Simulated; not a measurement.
**Dielectric response of GaP (110) films**

How well do thin zincblende GaP (110) films screen a perpendicular field?

Calculated with an electronic-structure code; plane-wave DFT, PBEsol, built-in PAW.

## (1) Set-up

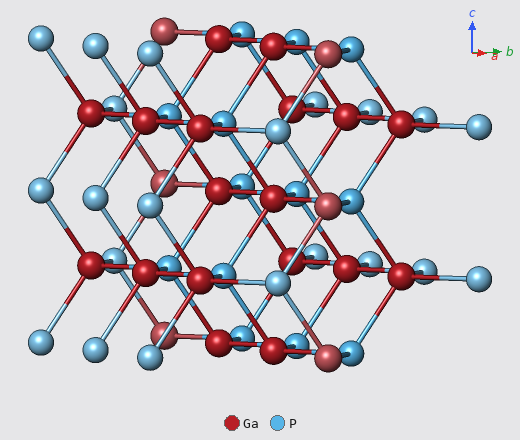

The starting structure, seen from the side, with the c axis up (gallium red, phosphorus blue). 2×1×1 cells are drawn. Some periodic images of atoms are drawn too.

The cell holds 10 atoms: 5 Ga and 5 P. Its edges and angles: a = 3.854 Å, b = 5.450 Å, c = 25.707 Å, α = 90.0°, β = 90.0°, γ = 90.0°. It derives from GaP (zincblende GaP). Vacuum lies along c.

## (2) Relaxation, 10 atoms, units 5

The structure is relaxed first, because levels and dipoles at a surface follow the positions of the outer atoms.

File input.yaml:

```yaml
crystal:
  lattice:
    - [3.85373196, 0.0, 0.0]
    - [0.0, 5.45, 0.0]
    - [0.0, 0.0, 25.7074639149]
  atoms:
    - { symbol: Ga, position: [0.5, 0.5, 0.3500928769] }
    - { symbol: P, position: [0.0, 0.75, 0.3500928769] }
    - { symbol: Ga, position: [0.0, 0.0, 0.4250464385] }
    - { symbol: P, position: [0.5, 0.25, 0.4250464385] }
    - { symbol: Ga, position: [0.5, 0.5, 0.5] }
    - { symbol: P, position: [0.0, 0.75, 0.5] }
    - { symbol: Ga, position: [0.0, 0.0, 0.5749535615] }
    - { symbol: P, position: [0.5, 0.25, 0.5749535615] }
    - { symbol: Ga, position: [0.5, 0.5, 0.6499071231] }
    - { symbol: P, position: [0.0, 0.75, 0.6499071231] }
kpoints:
  mp_grid: { grid: [8, 6, 1] }
hamiltonian:
  xc: pbesol
scf:
  occupations: { method: fixed }
  convergence: { dr2_threshold: 1.0e-09 }
efield:
  axis: 3
  dipole_correction: true
  ramp_position: 0.97
  ramp_width: 0.06
relax:
  f_tol: 0.003
  max_steps: 100
output:
  write_potential: true
  write_density: true
  volumetric_format: npy
```

On the command line:

```bash
$ dft run input.yaml --threads 4 --pin off --max-ram 12288MiB --backend cpu --events-out ev --progress --plain --runs-dir out
```

Numbers of over 12 decimals in the logs are rounded to 6 here.

The program printed:

```text
Engine: dft, aarch64-unknown-linux-gnu
Pseudopotentials: kind: paw
Pseudopotential: Ga, paw, valence charge 13, recommended cutoff 420 eV (normal), Ga.paw
Pseudopotential: P, paw, valence charge 5, recommended cutoff 420 eV (normal), P.paw
Functional definition: PBEsol
  exchange = pbesol_x
  correlation = pbesol_c
Crystal: 10 atoms, lattice volume = 539.930 Å³
Basis set: ecut = 420 eV, 10575 PW (Γ), exchange–correlation on 54×80×360 points (8 copies of the dense FFT grid, shifted against one another)
Bands: 55, of which v1, the nominal top of the filled ones, is band 45 counted from 1 (44 counted from 0)
Symmetry: 2 space group operations
k-points: 20 of 48 (time reversal used)
Non-local potential: Ga, projectors of the file, l = 0: 2, l = 1: 2, l = 2: 3, l = 3: 1
Non-local potential: P, projectors of the file, l = 0: 2, l = 1: 2, l = 2: 2
PAW form: soft (Blöchl's): semilocal exchange-correlation on the pseudo side does not see the compensation charge
PAW frozen core: Ga, regenerated for the run's functional, and the local potential with it (the file was generated under x = pbe(κ = 0.804, μ = 0.219515), c = pbe(β = 0.066725))
PAW frozen core: P, regenerated for the run's functional, and the local potential with it (the file was generated under x = pbe(κ = 0.804, μ = 0.219515), c = pbe(β = 0.066725))
PAW one-centre angular grid: Ga, 590 points (default); XC on 64 Gauss nodes
PAW one-centre angular grid: P, 110 points (default); XC on 64 Gauss nodes
Initial density: superposition of atomic densities (neutral atoms: chi_scale 0, normalization atom), corrected by the library's trained network
Initial wavefunctions: pseudopotential atomic-orbital guess
Functional: x = pbesol(κ = 0.804, μ = 0.123457), c = pbesol(β = 0.046)
SCF iter   1: F=—  HF=-22416.520451 eV  |F-HF|=—  |Δ(HF+E_count)|=         —  Δρ=2.39e-3  dr2=5.47e-2  ethr=1.77e-3  p=0.000 e·Å  D=9.01e-15 V/Å  ΔV_dip=-0.00 eV  dr2_dipole=1.09e-10  V_vac-E_F(+/−)=4.93/4.93 eV  ⟨swp⟩=6.2  Hψ=4473  notcnv=0  defer=159
efield: sawtooth ramp at fractional position 0.9700 (set: `efield.ramp_position`, or a place that a band, a saddle search or an elastic batch's reference lends), width 0.0600; the density the first Hamiltonian is built on has a dipole p = 0.000 e·Å; the dipole correction subtracts the counter field D = 9.01e-15 V/Å, which shifts the + side's vacuum level by -0.00 eV against the − side's; the planar-averaged density in the ramp window peaks in size at 1.1e-6 e/Å³
preconditioner: auto → Resta (q_TF=auto, 2.024 Å⁻¹)  ε∞=2.3  [insulator: Δε(μ)=0.187 eV  Ē_g=13.412 eV  n_scr=72 (ndim 8)  ℏωp=15.2 eV  f_vac=0.569  ε∞_Penn≈2.3  vacuum switching on, ρ_ref=1.3e-2 e/Å³]
SCF iter   2: F=—  HF=-22416.503948 eV  |F-HF|=—  |Δ(HF+E_count)|=   1.65e-2  Δρ=1.15e-3  dr2=1.26e-2  ethr=6.08e-5  p=-0.000 e·Å  D=-3.68e-7 V/Å  ΔV_dip=0.00 eV  dr2_dipole=3.80e-9  V_vac-E_F(+/−)=4.96/4.96 eV  ⟨swp⟩=3.0  Hψ=2146  notcnv=0  defer=160  κ⁻¹=1.0e0(r=1)
density mixer auto → broyden: gapped, with many states about μ (density of states about μ 0.51 of a free-electron gas's, 72 screened modes)
SCF iter   3: F=—  HF=-22416.503608 eV  |F-HF|=—  |Δ(HF+E_count)|=   3.40e-4  Δρ=5.63e-4  dr2=4.35e-3  ethr=1.40e-5  p=0.000 e·Å  D=1.02e-5 V/Å  ΔV_dip=-0.00 eV  dr2_dipole=2.60e-8  V_vac-E_F(+/−)=4.94/4.94 eV  ⟨swp⟩=4.0  Hψ=2033  notcnv=0  defer=160  κ⁻¹=2.6e-1(r=2)
SCF iter   4: F=—  HF=-22416.503755 eV  |F-HF|=—  |Δ(HF+E_count)|=   1.46e-4  Δρ=2.36e-4  dr2=3.47e-4  ethr=4.84e-6  p=-0.000 e·Å  D=-1.50e-5 V/Å  ΔV_dip=0.00 eV  dr2_dipole=1.03e-7  V_vac-E_F(+/−)=4.95/4.95 eV  ⟨swp⟩=2.4  Hψ=1271  notcnv=0  defer=160  κ⁻¹=1.8e-2(r=3)
SCF iter   5: F=—  HF=-22416.503937 eV  |F-HF|=—  |Δ(HF+E_count)|=   1.83e-4  Δρ=9.14e-5  dr2=5.13e-5  ethr=3.86e-7  p=0.000 e·Å  D=5.43e-5 V/Å  ΔV_dip=-0.00 eV  dr2_dipole=1.21e-6  V_vac-E_F(+/−)=4.95/4.95 eV  ⟨swp⟩=2.0  Hψ=1869  notcnv=0  defer=160  κ⁻¹=2.0e-3(r=4)
SCF iter   6: F=—  HF=-22416.503969 eV  |F-HF|=—  |Δ(HF+E_count)|=   3.16e-5  Δρ=3.19e-5  dr2=3.61e-5  ethr=5.70e-8  p=-0.001 e·Å  D=-1.98e-4 V/Å  ΔV_dip=0.01 eV  dr2_dipole=1.63e-5  V_vac-E_F(+/−)=4.95/4.95 eV  ⟨swp⟩=2.0  Hψ=1856  notcnv=0  defer=160  κ⁻¹=1.8e-3(r=5)
SCF iter   7: F=—  HF=-22416.503970 eV  |F-HF|=—  |Δ(HF+E_count)|=   1.49e-6  Δρ=2.16e-5  dr2=8.45e-6  ethr=4.01e-8  p=0.000 e·Å  D=8.66e-5 V/Å  ΔV_dip=-0.00 eV  dr2_dipole=3.07e-6  V_vac-E_F(+/−)=4.95/4.95 eV  ⟨swp⟩=2.0  Hψ=1145  notcnv=0  defer=160  κ⁻¹=1.5e-4(r=6)
SCF iter   8: F=—  HF=-22416.503979 eV  |F-HF|=—  |Δ(HF+E_count)|=   8.44e-6  Δρ=9.35e-6  dr2=3.67e-7  ethr=9.39e-9  p=-0.000 e·Å  D=-3.79e-6 V/Å  ΔV_dip=0.00 eV  dr2_dipole=8.71e-9  V_vac-E_F(+/−)=4.95/4.95 eV  ⟨swp⟩=2.0  Hψ=1261  notcnv=0  defer=160  κ⁻¹=1.6e-5(r=7)
SCF iter   9: F=—  HF=-22416.503866 eV  |F-HF|=—  |Δ(HF+E_count)|=   1.13e-4  Δρ=3.48e-6  dr2=4.47e-8  ethr=4.07e-10  p=0.000 e·Å  D=1.31e-6 V/Å  ΔV_dip=-0.00 eV  dr2_dipole=7.41e-10  V_vac-E_F(+/−)=4.95/4.95 eV  ⟨swp⟩=2.4  Hψ=2127  notcnv=0  defer=160  κ⁻¹=9.5e-7(r=8)
SCF iter  10: F=—  HF=-22416.503866 eV  |F-HF|=—  |Δ(HF+E_count)|=   5.72e-8  Δρ=6.64e-7  dr2=2.20e-9  ethr=4.96e-11  p=-0.000 e·Å  D=-7.05e-7 V/Å  ΔV_dip=0.00 eV  dr2_dipole=1.89e-10  V_vac-E_F(+/−)=4.95/4.95 eV  ⟨swp⟩=2.2  Hψ=1733  notcnv=0  defer=160  κ⁻¹=5.1e-7(r=8)
SCF iter  11: F=-22416.503866 eV  HF=-22416.503866 eV  |F-HF|=6.55e-10  |Δ(HF+E_count)|=   3.27e-9  Δρ=2.54e-7  dr2=2.79e-10  ethr=1.11e-12  p=0.000 e·Å  D=2.04e-8 V/Å  ΔV_dip=-0.00 eV  dr2_dipole=8.10e-14  V_vac-E_F(+/−)=4.95/4.95 eV  ⟨swp⟩=9.0  Hψ=6983  notcnv=0
SCF 1 converged in 11 iterations: F = -22416.503866 eV  dr2 = 2.79e-10
  greatest PAW one-centre occupation: 0.995 electrons in one spin orbital (limit 2), on the Ga atom at site 8 (counted from 0), in its partial waves of l = 2
relax step   1: F+E_penalty+E_count = -22416.50386588 eV  Δ(F+E_penalty+E_count) = +0.000e0 eV  max|allowed force component| = 1.406e0 eV/Å  Δτ_max = 0.0000 Å  (11 SCF iters, accepted)
Initial density: handed on by an earlier stage of this run
Initial wavefunctions: those handed on with the density
iter 1 solved again at ethr=1.03e-4 eV; its pass at ethr=3.10e-3 eV (dr2=9.29e-2 eV) is discarded
SCF iter   1: F=—  HF=-22417.483789 eV  |F-HF|=—  |Δ(HF+E_count)|=         —  Δρ=5.93e-3  dr2=9.29e-2  ethr=1.03e-4  p=0.000 e·Å  D=2.04e-8 V/Å  ΔV_dip=-0.00 eV  dr2_dipole=6.31e-12  V_vac-E_F(+/−)=5.10/5.10 eV  ⟨swp⟩=1.1  Hψ=4141  notcnv=0  defer=159
[...]
greatest PAW one-centre occupation: 0.995 electrons in one spin orbital (limit 2), on the Ga atom at site 0 (counted from 0), in its partial waves of l = 2
relax step   3: F+E_penalty+E_count = -22417.87866123 eV  Δ(F+E_penalty+E_count) = -4.110e-1 eV  max|allowed force component| = 3.841e-1 eV/Å  Δτ_max = 0.1950 Å  (11 SCF iters, accepted)
[...]
relax step   4: F+E_penalty+E_count = -22417.94287114 eV  Δ(F+E_penalty+E_count) = -6.421e-2 eV  max|allowed force component| = 9.166e-2 eV/Å  Δτ_max = 0.1256 Å  (11 SCF iters, accepted)
[...]
relax step   5: F+E_penalty+E_count = -22417.94523508 eV  Δ(F+E_penalty+E_count) = -2.364e-3 eV  max|allowed force component| = 8.083e-2 eV/Å  Δτ_max = 0.0226 Å  (9 SCF iters, accepted)
[...]
relax step   6: F+E_penalty+E_count = -22417.94592072 eV  Δ(F+E_penalty+E_count) = -6.856e-4 eV  max|allowed force component| = 9.262e-3 eV/Å  Δτ_max = 0.0086 Å  (9 SCF iters, accepted)
SCF iter   1: F=—  HF=-22417.946050 eV  |F-HF|=—  |Δ(HF+E_count)|=         —  Δρ=5.75e-5  dr2=1.66e-5  ethr=3.05e-7  p=0.000 e·Å  D=5.46e-8 V/Å  ΔV_dip=-0.00 eV  dr2_dipole=7.51e-13  V_vac-E_F(+/−)=5.34/5.34 eV  ⟨swp⟩=2.0  Hψ=1878  notcnv=0  defer=160
efield: sawtooth ramp at fractional position 0.9700 (set: `efield.ramp_position`, or a place that a band, a saddle search or an elastic batch's reference lends), width 0.0600; the density the first Hamiltonian is built on has a dipole p = 0.000 e·Å; the dipole correction subtracts the counter field D = 5.46e-8 V/Å, which shifts the + side's vacuum level by -0.00 eV against the − side's; the planar-averaged density in the ramp window peaks in size at 4.8e-6 e/Å³
preconditioner: auto → Resta (q_TF=auto, 2.024 Å⁻¹)  ε∞=2.3  [insulator: Δε(μ)=0.874 eV  Ē_g=13.538 eV  n_scr=72 (ndim 8)  ℏωp=15.2 eV  f_vac=0.583  ε∞_Penn≈2.3  vacuum switching on, ρ_ref=1.3e-2 e/Å³]
SCF iter   2: F=—  HF=-22417.946049 eV  |F-HF|=—  |Δ(HF+E_count)|=   1.32e-6  Δρ=2.63e-5  dr2=4.87e-6  ethr=1.85e-8  p=-0.000 e·Å  D=-1.03e-7 V/Å  ΔV_dip=0.00 eV  dr2_dipole=1.42e-12  V_vac-E_F(+/−)=5.34/5.34 eV  ⟨swp⟩=2.2  Hψ=1690  notcnv=0  defer=141  κ⁻¹=1.0e0(r=1)
density mixer auto → broyden: gapped, where msr1 would fit the directions that read negative (density of states about μ 0.09 of a free-electron gas's, 72 screened modes)
SCF iter   3: F=—  HF=-22417.945935 eV  |F-HF|=—  |Δ(HF+E_count)|=   1.13e-4  Δρ=1.79e-5  dr2=1.06e-6  ethr=5.41e-9  p=0.000 e·Å  D=6.61e-8 V/Å  ΔV_dip=-0.00 eV  dr2_dipole=1.05e-12  V_vac-E_F(+/−)=5.34/5.34 eV  ⟨swp⟩=2.0  Hψ=1210  notcnv=0  defer=140  κ⁻¹=6.1e-2(r=2)
SCF iter   4: F=—  HF=-22417.945935 eV  |F-HF|=—  |Δ(HF+E_count)|=   6.26e-8  Δρ=4.40e-6  dr2=7.72e-8  ethr=1.18e-9  p=-0.000 e·Å  D=-1.39e-7 V/Å  ΔV_dip=0.00 eV  dr2_dipole=3.00e-12  V_vac-E_F(+/−)=5.34/5.34 eV  ⟨swp⟩=2.3  Hψ=1499  notcnv=0  defer=140  κ⁻¹=6.3e-3(r=3)
SCF iter   5: F=—  HF=-22417.945935 eV  |F-HF|=—  |Δ(HF+E_count)|=   7.82e-9  Δρ=9.23e-7  dr2=4.50e-9  ethr=8.58e-11  p=0.000 e·Å  D=2.96e-7 V/Å  ΔV_dip=-0.00 eV  dr2_dipole=1.55e-11  V_vac-E_F(+/−)=5.34/5.34 eV  ⟨swp⟩=2.2  Hψ=1592  notcnv=0  defer=140  κ⁻¹=3.0e-4(r=4)
SCF iter   6: F=-22417.945935 eV  HF=-22417.945935 eV  |F-HF|=4.66e-10  |Δ(HF+E_count)|=   3.01e-9  Δρ=3.85e-7  dr2=6.99e-10  ethr=1.11e-12  p=-0.000 e·Å  D=-6.61e-7 V/Å  ΔV_dip=0.00 eV  dr2_dipole=6.67e-11  V_vac-E_F(+/−)=5.34/5.34 eV  ⟨swp⟩=8.8  Hψ=7411  notcnv=0
SCF 7 converged in 6 iterations: F = -22417.945935 eV  dr2 = 6.99e-10
relax step   7: F+E_penalty+E_count = -22417.94593536 eV  Δ(F+E_penalty+E_count) = -1.464e-5 eV  max|allowed force component| = 2.243e-3 eV/Å  Δτ_max = 0.0017 Å  (6 SCF iters, accepted)
NSCF: frozen V_eff on 20 k-points
the band table was solved once a step of the walk had ended and its energy, with any forces and stress, was formed, with the checks that follow a solve (6146 applications of the Hamiltonian). They found nothing against the state; the energy, forces and stress were not computed again (output.eigenvalues in the input reference)
WARN: The output density's exchange-correlation potential varies sharply where the density is thin. Do not read a vacuum level from v_tot or v_xc, or from such a field of the output density. On a cell that repeats whose density bears no net charge and no dipole along the vacuum's axis use v_es (v_loc + v_h of the components); under efield.dipole_correction with no amplitude use v_es + v_field, which holds any externa [...]
SCF converged after 6 iterations
Stability not checked: this state was not tested for a lower state beside it, because the mixer in use, unlike msr1, does not test its closes by its own steps (another_mixer; see scf.mixing.algorithm and scf.lower_state_search)
Free energy (F): -22417.945935 eV
Harris-Foulkes:  -22417.945935 eV  (|F-HF|=4.66e-10)
Internal energy: -22417.945935 eV  (E = F + TS)
E sigma→0 (E₀):  -22417.945935 eV
Fermi energy:    -0.743381 eV
Dipole field:    D = 0.000006 V/Å  (p = 0.000018 e·Å, saw-weighted, corrected)
Work function:   Φ+ = 5.3438 eV   Φ− = 5.3439 eV
Levels:          The Fermi level and band energies are counted from a zero that moves with the ramp; work functions are not
--- Per-component energies (eV) ---
  E_band       = -984.909440
  E_kinetic    = 925.059552
  E_local      = -73545.577179  (includes V_loc(G=0)·N_el)
  E_nonlocal   = 2298.973926
  E_hartree    = 36008.657533
  E_xc         = -645.136012
  E_vxc        = -590.460406  (∫ρ·V_xc dr)
  E_paw        = -12515.770774  (= ΣΔE_a)
  E_vpaw       = -2090.222115  (= ΣTr[D̂ρ^β])
  E_aug_tail   = -0.000529  (compensation charges beyond the density's cutoff)
  E_efield     = 0.000000  (sawtooth field / dipole correction)
  E_vefield    = 0.000000  (∫n·V_field dr)
  E_ewald      = 25051.302178
  E_core_change = 4.545369  (= ΣΔE_core)
  E_smearing   = -0.000000  (= −TS)
  E_closure    = 0.000000  (closes the sum)
  Σ components = -22417.945935   (vs F -22417.945935, Δ=0.00e0)
--- Forces (eV/Å), atoms counted from 1 ---
  atom   1  Ga     0.00000000    -0.00124075     0.00009122
  atom   2  P      0.00000000     0.00055131    -0.00064239
  atom   3  Ga     0.00000000     0.00224030    -0.00075053
  atom   4  P      0.00000000    -0.00049009     0.00012918
  atom   5  Ga     0.00000000    -0.00148342     0.00000420
  atom   6  P      0.00000000    -0.00064322    -0.00000609
  atom   7  Ga     0.00000000     0.00224255     0.00075766
  atom   8  P      0.00000000    -0.00049157    -0.00013816
  atom   9  Ga     0.00000000    -0.00123729    -0.00008936
  atom  10  P      0.00000000     0.00055232     0.00063874
  max |Σ_I F_I| component: 5.51e-6 eV/Å
--- Band table (eV; the first three rows and the last of 20) ---
  k-point 0: bands = [... 41 lower, -1.2509, -1.1303, -1.0824, -0.7434, 0.9014, 1.0621, 1.3676, 1.7830, ... 6 higher]
  k-point 1: bands = [... 41 lower, -1.4122, -1.2036, -1.1100, -1.0129, 0.9013, 1.4022, 1.4098, 1.7589, ... 6 higher]
  k-point 2: bands = [... 41 lower, -1.5967, -1.5196, -1.5070, -1.1703, 0.8238, 1.1756, 1.5501, 1.6710, ... 6 higher]
  k-point 19: bands = [... 41 lower, -2.5106, -2.1824, -1.4780, -1.3082, 0.5860, 1.7174, 1.9678, 2.4111, ... 6 higher]
--- Relaxed structure (7 steps of the walk, 7 accepted, 0 SCFs on fresh bases) ---
  F+E_penalty+E_count = -22417.94593536 eV   max|allowed force component| = 2.243e-3 eV/Å
  atoms:
    - { symbol: Ga, position: [0.500000, 0.552455, 0.367150] }
    - { symbol: P, position: [0.0, 0.759716, 0.342799] }
    - { symbol: Ga, position: [0.0, -0.023082, 0.422775] }
    - { symbol: P, position: [0.500000, 0.227142, 0.425391] }
    - { symbol: Ga, position: [0.500000, 0.482198, 0.500000] }
    - { symbol: P, position: [0.0, 0.735340, 0.500000] }
    - { symbol: Ga, position: [0.0, -0.023082, 0.577225] }
    - { symbol: P, position: [0.500000, 0.227142, 0.574609] }
    - { symbol: Ga, position: [0.500000, 0.552455, 0.632850] }
    - { symbol: P, position: [0.0, 0.759716, 0.657201] }
```

The job ended after 1.8 min (4 threads of Arm Neoverse V1, shared host; peak memory 1.1 GiB).

Step by step:

```csv
step,energy less that of the first step (eV),largest force component (eV/Å)
1,0.0000,1.4064
2,-0.9638,1.0270
3,-1.3748,0.3841
4,-1.4390,0.0917
5,-1.4414,0.0808
6,-1.4421,0.0093
7,-1.4421,0.0022
```

The run keeps the 2 symmetry operations that it works with, so distortions that break them were not tested.

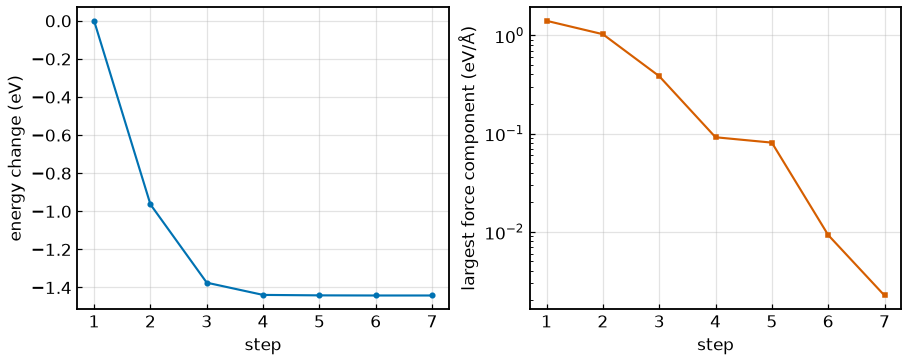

Energy and largest force along the relaxation.

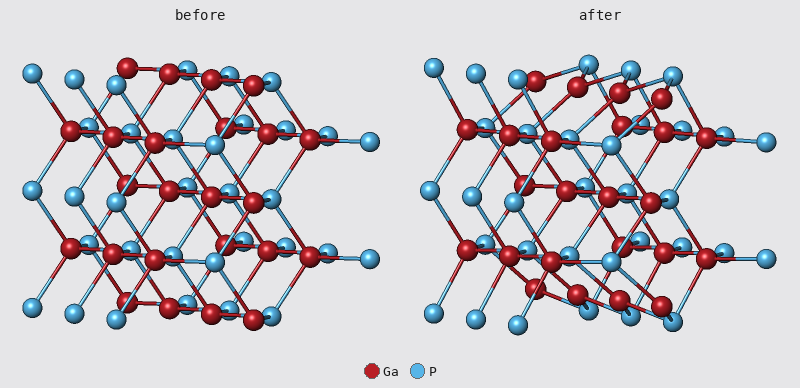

Before and after, at one scale.

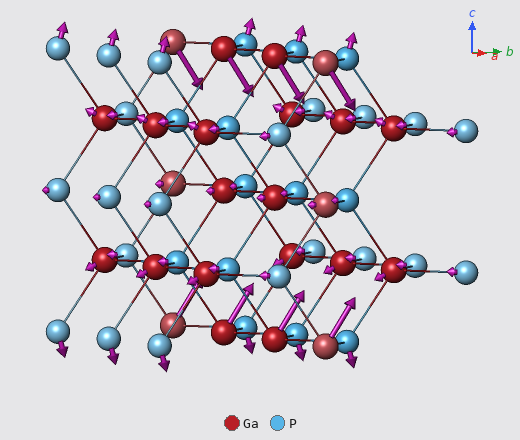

Displacements in the relaxation, exaggerated; the longest in the cell stands for 0.52 Å. 2×1×1 cells are drawn. Some periodic images of atoms are drawn too.

The atoms that moved most (Å):

```csv
atom,dx,dy,dz,length
Ga9,0.000,0.286,-0.438,0.523
Ga1,0.000,0.286,0.438,0.523
P10,0.000,0.053,0.188,0.195
P2,0.000,0.053,-0.188,0.195
Ga3,0.000,-0.126,-0.058,0.139
Ga7,0.000,-0.126,0.058,0.139
P4,0.000,-0.125,0.009,0.125
P8,0.000,-0.125,-0.009,0.125
```

Final coordinates:

```cif
data_structure
_symmetry_space_group_name_H-M 'P 1'
_symmetry_Int_Tables_number 1
_cell_length_a 3.8537
_cell_length_b 5.4500
_cell_length_c 25.7075
_cell_angle_alpha 90.000
_cell_angle_beta 90.000
_cell_angle_gamma 90.000
_cell_volume 539.93
loop_
_atom_site_label
_atom_site_type_symbol
_atom_site_fract_x
_atom_site_fract_y
_atom_site_fract_z
_atom_site_occupancy
Ga1 Ga 0.50000 0.55245 0.36715 1
P2 P 0.00000 0.75972 0.34280 1
Ga3 Ga 0.00000 0.97692 0.42277 1
P4 P 0.50000 0.22714 0.42539 1
Ga5 Ga 0.50000 0.48220 0.50000 1
P6 P 0.00000 0.73534 0.50000 1
Ga7 Ga 0.00000 0.97692 0.57723 1
P8 P 0.50000 0.22714 0.57461 1
Ga9 Ga 0.50000 0.55245 0.63285 1
P10 P 0.00000 0.75972 0.65720 1
```

This step gave:

```
gap on the k-mesh             : 0.8739 eV
dipole along the normal       : 1.80e-5 e·Å
ionisation energy, upper face : 5.344 eV
electron affinity, upper face : 4.470 eV
```

Running mean over 1.927 Å of the planar mean; the ramp of the sawtooth is left out. Table of electron's electrostatic potential energy less the highest filled level by z:

```csv
z (Å),electron's electrostatic potential energy less the highest filled level (eV)
3,5.34
4,5.34
5,5.34
6,5.32
7,4.95
8,1.41
9,-2.59
10,-3.89
11,-3.95
12,-3.45
13,-3.44
14,-3.50
15,-4.22
16,-3.62
17,-1.79
18,2.94
19,5.17
20,5.33
21,5.34
22,5.34
```

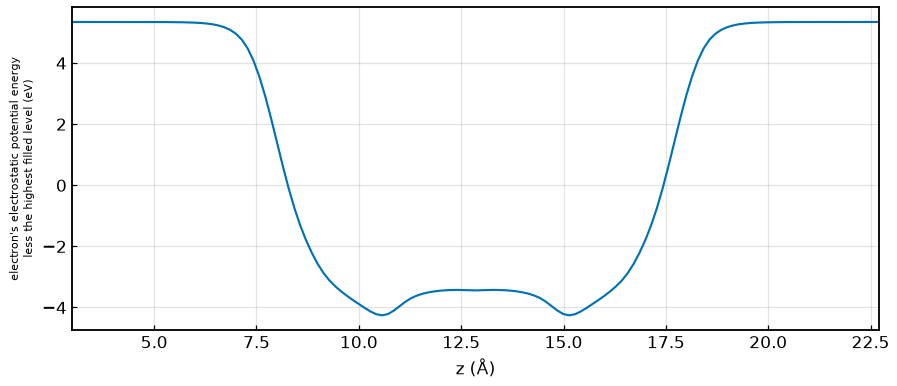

Electron's electrostatic potential energy less the highest filled level, plotted against z.

The relaxation took 7 steps and lowered the energy by 1.4 eV; the largest force on the free atoms ends at 0.0022 eV/Å.

The gap is 0.87 eV, with the valence edge 5.34 eV and the conduction edge 4.47 eV under the upper vacuum level.

(Part 1 of 5 ends here.)

[Logs are printed without paths, hosts, clocks, repeated set-up lines and the standing remarks that a program may print on its own settings, such as how far it seeks lower states.]

[Hosts, paths, dates, database ids (printed as entryN), source tags and the programs' standing remarks are cut or masked in the printed files.]

[Maps of the electrostatic potential energy from the program leave out the sawtooth potential of an applied field or a dipole correction, so their vacuum need not be flat; planar profiles and work functions include it.]
